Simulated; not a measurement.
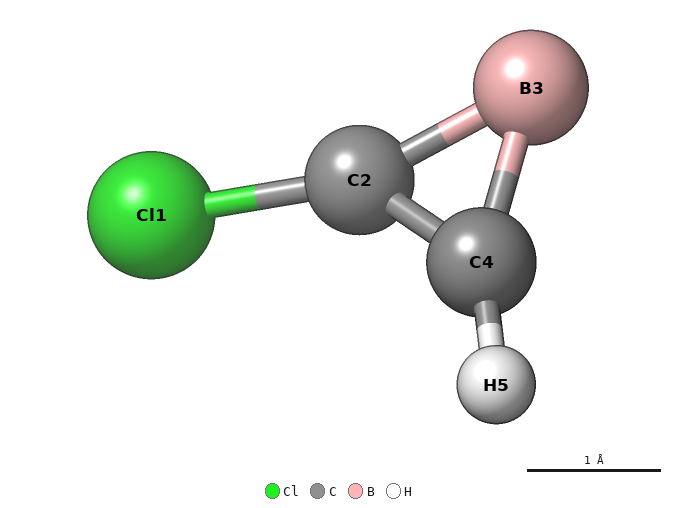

Orthographic view with a scale bar. The species is neutral and a spin doublet. Computed geometry: PBE-D4/def2-SVP optimisation. No frequency run is at hand to confirm it as a minimum.

Write Cartesian coordinates in Å in the frame of the picture: x to the right, y up, z towards the viewer, origin at the mean of the atomic positions.

```xyz
5
C2HBCl
Cl  -1.91   0.08  -0.95
C   -0.34   0.35  -0.36
B    0.96   1.05  -0.15
C    0.59  -0.28   0.44
H    0.70  -1.20   1.02
```

Run time: the run behind this (5 atoms in its input) took 13 s on 2 threads of Arm Neoverse V1. The host was shared with other jobs. The program was a development build.
